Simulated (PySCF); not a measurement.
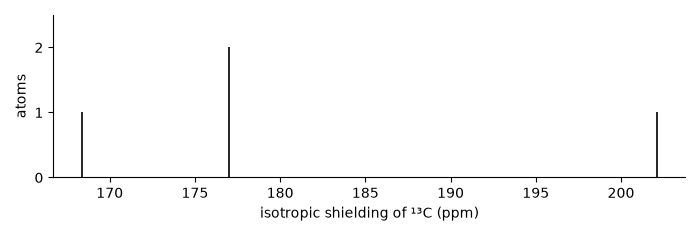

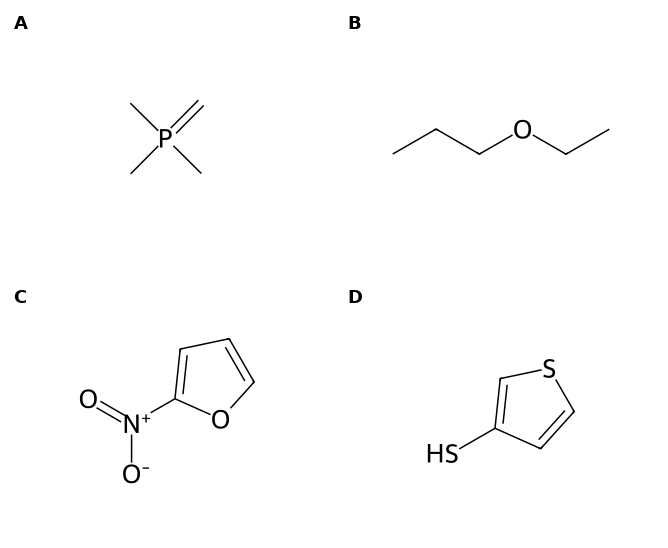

The sticks are computed shieldings of one of the molecules, for one fixed geometry (PBE0-D3(BJ)/def2-SVP) without averaging over rotations. Low shielding means a high chemical shift. Method: GIAO PBE0/def2-SVP NMR shielding, non-relativistic, gas phase (PySCF 2.14.0).

Which molecule gives this pattern?

Answer. A, `C=P(C)(C)C`. Its 4 C atoms give lines at 168.4, 177.0 (2 atoms), 202.1 ppm.

Timing: 4 timed runs behind this (PBE0/def2-SVP NMR shielding; inputs of 10 to 18 atoms) needed 7.8 to 11 s of wall time each, on one thread of Arm Neoverse V1 or Arm Neoverse V2. The hosts were shared with other jobs, which can slow a run.
